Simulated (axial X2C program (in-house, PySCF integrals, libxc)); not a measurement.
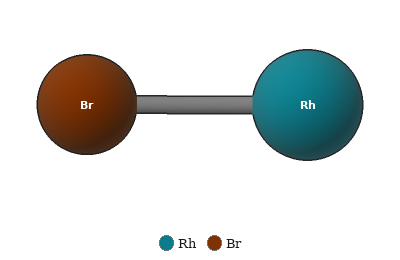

The molecule at the reference distance of 2.322 Å.

Relativistic diatomic calculation, with input and output: RhBr⁺

System: RhBr⁺, single determinant with M_S = 3/2 and |Λ| = 3 (not the lowest found).
Method: PBE0, spin-free X2C-1e, Rh dyall-cv3z, Br dyall-cv3z (cores contracted) (axial X2C program (in-house, PySCF integrals, libxc)).

## Input
```
{"zs": [45, 35], "q": 1, "bas": ["dyall-cv3z", "dyall-cv3z"], "levels": ["PBE0", "HF", "BP86"], "cc": true, "r0": 2.39, "thr": -2.0, "nmax": 90, "npts": 10, "nst": 2, "ntry": 6}
```

The line is the task of a batch: nuclear charges, charge, bases, the levels to run, a first guess of the distance and further settings. This report covers PBE0 without spin-orbit coupling. The log is that of the reference distance 2.322 Å.

Hardware: 1 thread of Arm Neoverse V1, 24 GiB of memory available, shared host.

Launched within a batch (the task file carries these settings):
```bash
python <driver script> task.json out
```

## Log
```
spin-free X2C-1e  PBE0
basis functions 252  fitting functions 1247  grid points 5801
iter        total energy     max residual
   1      -7389.045000003     2.41e+00
   2      -7389.141713532     3.33e-03
   3      -7389.141725732     2.49e-03
   4      -7389.141726059     5.59e-04
   5      -7389.141729970     4.39e-04
   6      -7389.141730144     6.65e-05
   7      -7389.141730209     8.58e-05
   8      -7389.141730231     1.78e-05
   9      -7389.141730232     3.25e-06
converged
one-electron -10915.13293835  Coulomb 3399.18004741  exact exchange -57.11495692  xc functional -175.01191303  nuclear repulsion 358.93803066
```

## The points of the curve

```
R (Å)   E (hartree)  dipole (D; origin at the first atom, positive when the second is positive)  highest filled (eV)  lowest empty (eV)
2.183  −7389.137005                                                                        0.83               −13.45             −11.01
2.252  −7389.140996                                                                        0.84               −13.49             −11.09
2.322  −7389.141730                                                                        0.88               −13.52             −11.16
2.403  −7389.139702                                                                        0.96               −13.55             −11.22
2.485  −7389.135681                                                                        1.11               −13.57             −11.28
```

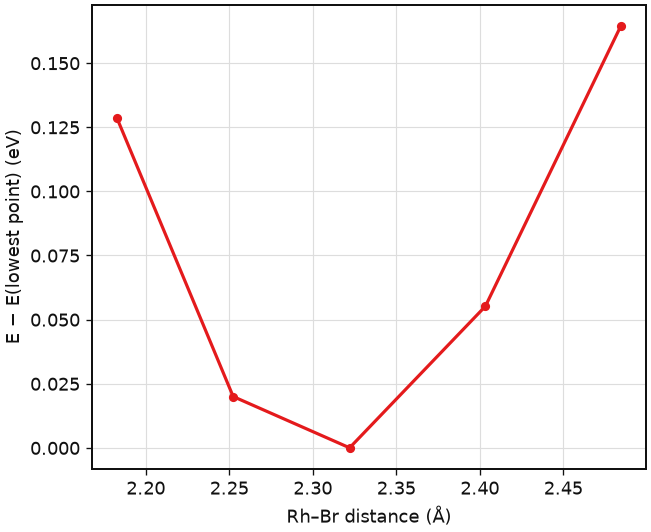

Energy at 5 bond lengths, for one set of occupations held fixed; the line joins the points. A polynomial of degree 3 through 5 points gives rₑ = 2.305 Å, ωₑ = 291.9 cm⁻¹ and Bₑ = 0.07101 cm⁻¹. The minimum lies 1.95 eV below Rh⁺ + Br, each computed as one determinant at the same level.

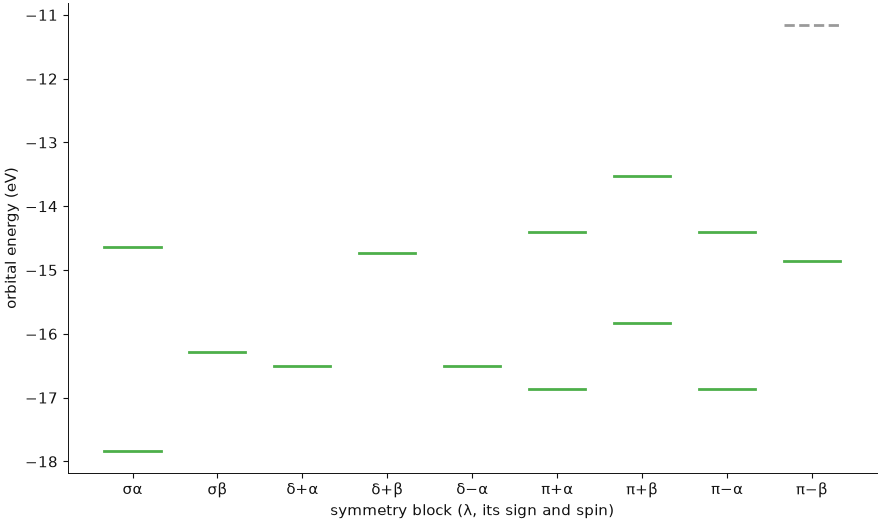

Orbital energies near the frontier at 2.32 Å, filled (solid) and empty (dashed); a label such as π−α means λ = −1 and α spin. The highest filled orbital (π+β; 61 % Br p, 32 % Rh d) lies at −13.52 eV, the lowest empty one (π−β; 48 % Br p, 46 % Rh d) at −11.16 eV.

## Key numbers

| quantity | value |
| --- | --- |
| outcome | converged |
| bond length rₑ | 2.305 Å |
| ωₑ | 291.9 cm⁻¹ |
| energy at the minimum | −7389.14179 hartree |
| depth below the fragments | 1.95 eV |
| largest ⟨S²⟩ along the curve | 3.76 |
| wall time | 9.6 s |
| peak memory | 0.99 GiB |

## Notes

To bear in mind: 5 of the 10 points asked for were kept.
